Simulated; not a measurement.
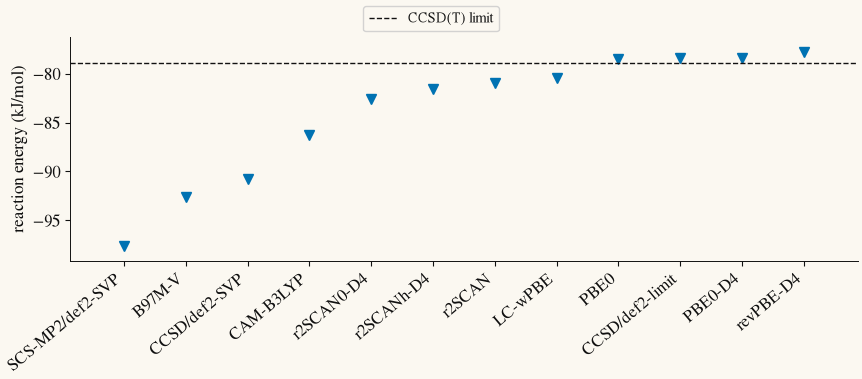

Electronic reaction energy of C₂H₆AlB ([AlH2][B]1CC1) + HCl (Cl) → C₂H₄BCl (ClB1CC1) + AlH₃ ([AlH3]) (SMILES in brackets) at several levels (functionals in def2-TZVPP unless a basis is named), isolated molecules at PBE0-D4 triple-zeta geometries, minima by their frequencies, no zero-point or thermal terms. The line is frozen-core CCSD(T) at the basis limit (MP2 extrapolated from triple and quadruple zeta, plus CCSD(T) less MP2 in a smaller set). No dispersion term is added to CAM-B3LYP, r2SCAN, LC-wPBE and PBE0. The distance of SCS-MP2/def2-SVP and CCSD/def2-SVP to the limit includes basis error.

**Which level comes closest to the line (CCSD(T) limit), and which misses most?**

Closest PBE0 (−78.5 kJ/mol) and CCSD/def2-limit (−78.4 kJ/mol), against −78.9 kJ/mol; farthest SCS-MP2/def2-SVP (−97.6 kJ/mol).

**What range do the values span, the line included?**

From −97.6 kJ/mol (SCS-MP2/def2-SVP) to −77.8 kJ/mol (revPBE-D4).
